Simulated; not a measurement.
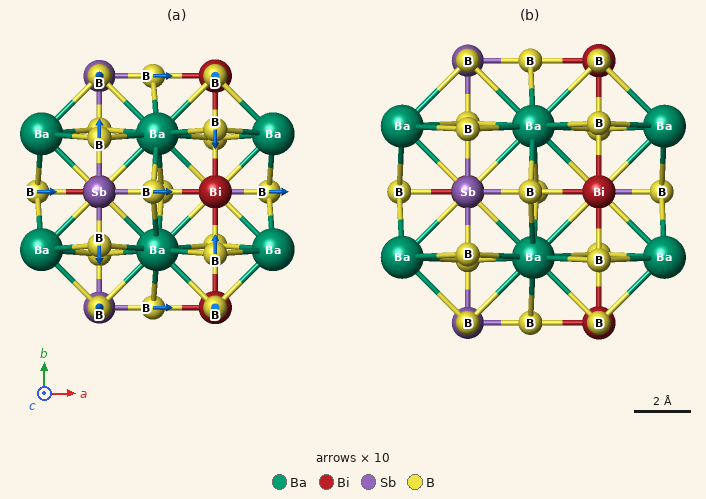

The structure of solid Ba₂BiB₆Sb (a generated structure, set up in Fm-3m) before (left) and after (right) a relaxation, at one scale. The blue arrows give the displacements (the part carried along by the change of the cell is left out), magnified 10 times.

A ball-and-stick model of the atoms within 5.8 Å of the atom that moves most (axes of the conventional cell (4 times the calculation's cell)), seen along the c axis. Lengths and directions refer to the drawn axes.

The start is a swapped structure.

Theory: DFT, PAW plane waves, r2SCAN. Settings: plane-wave cutoff 500 eV; k-point mesh 8 × 8 × 8; occupations fermi dirac; smearing width 0.1 eV; no spin polarisation; cell and atoms relaxed; at most 40 steps.

Q: Describe what moved and what it gained.

A: After 6 accepted moves (8 points after the start) the energy has fallen by 7.335 eV per cell of the calculation. The largest force component goes from 4 to 0.00022 eV/Å. The pressure goes from 44.64 to 0.00 GPa. At 2 points the geometry stayed and the basis and grid were re-selected for the new cell (energy shift of 22.1 meV per cell of the calculation at most each time). The largest moves relative to the cell, 0.073 Å, are those of B atoms. Ba and Sb and Bi stay in place. The drawn cell changes as follows: a = b = c 8.406 → 9.518 Å (+13.2 %); the volume changes by +45.2 %. Some distances before and after: B–Ba 2.976 → 3.367 Å, B–Sb 1.944 → 2.274 Å, B–Bi 2.259 → 2.485 Å. Among the angles between lasting bonds that change: Ba–B–Ba 173.9° → 176.4°. The space group stays Fm-3m (No. 225). The run took about 7 core-minutes on a shared host.
